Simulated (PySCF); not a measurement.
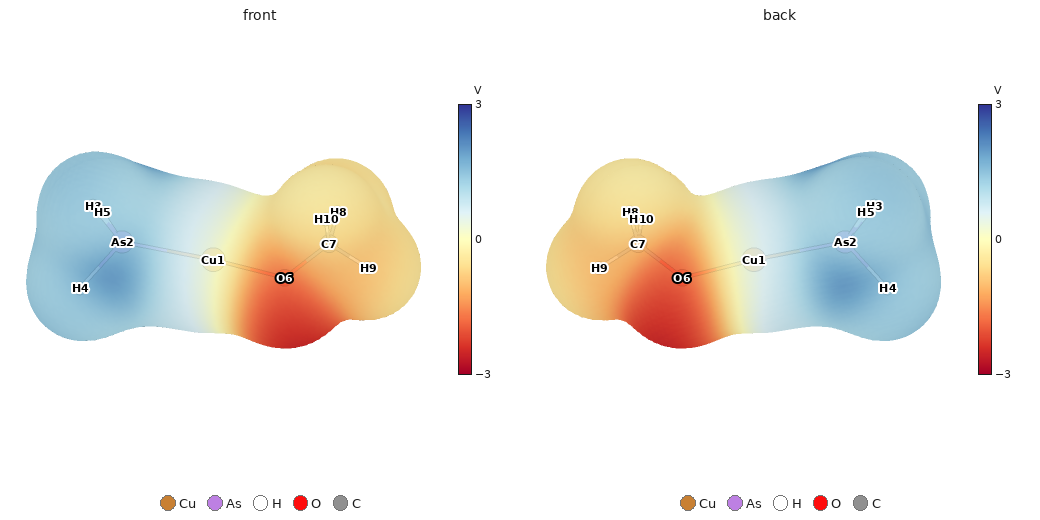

Figure. CH6AsCuO. The molecular electrostatic potential painted on the density surface at 0.002 e/bohr³, seen from the front and from behind; red is negative and blue positive.

Geometry: PBE0-D3(BJ)/def2-SVP.

The calculation used PySCF, B3LYP/def2-SVPD, SCF density, gas phase.

```
atom    x (Å)    y (Å)    z (Å)
  Cu   0.0197  -0.4832   0.1832
  As   0.0489  -0.6634   2.4262
   H   1.0316   0.1639   3.2228
   H   0.3243  -1.9879   3.1005
   H  -1.1868  -0.3000   3.2181
   O  -0.0043  -0.4398  -1.5994
   C  -0.0224   0.6531  -2.4268
   H  -0.9360   1.2878  -2.3321
   H   0.0106   0.3427  -3.4945
   H   0.8390   1.3500  -2.2936
```

> Where is the surface potential most negative and most positive?

The most negative region (about −2.5 V, or −58 kcal/mol for a unit charge) lies over O6, the most positive (about +1.9 V, or +44 kcal/mol for a unit charge) over As2. O6 is a likely acceptor of a hydrogen bond.

The TDDFT B3LYP/def2-SVPD run behind this (10 atoms in its input) needed 43 s of wall time on one thread of Arm Neoverse V1, with a peak memory of 0.83 GiB. The host was shared with other jobs.
